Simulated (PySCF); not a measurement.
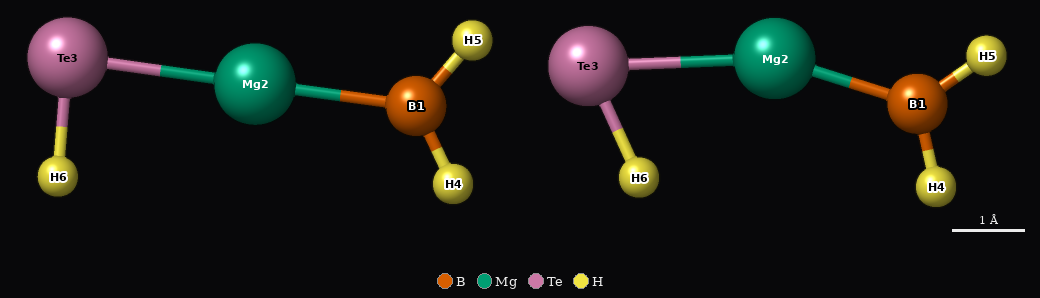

Two geometries of MgBH₃Te, drawn at one scale. One is the start of a relaxation, the other its converged end. A ball-and-stick model, seen face on.

Computed with RKS PBE0-D4/def2-TZVP, density fitting in PySCF 2.14.0. 

Q: Which of the two is the end point?

A: The left one is the relaxed one. Over 16 geometry steps the energy falls by 5.72 kcal/mol. The largest move after the best rigid fit is that of H6, 0.86 Å. By element the largest moves are H 0.86 Å, Mg 0.36 Å, B 0.26 Å, Te 0.12 Å. Some distances before and after: B1–Mg2 2.099 → 2.273 Å, Te3–H6 1.718 → 1.662 Å, Mg2–Te3 2.601 → 2.645 Å, B1–H5 1.179 → 1.202 Å. Bond angles that change, for instance: B1–Mg2–Te3 160.0° → 179.7°, Mg2–Te3–H6 67.5° → 86.4°, Mg2–B1–H5 128.0° → 123.0°. Cost: 2.1 min on 2 threads of Intel Xeon @ 2.60GHz, on a shared host.
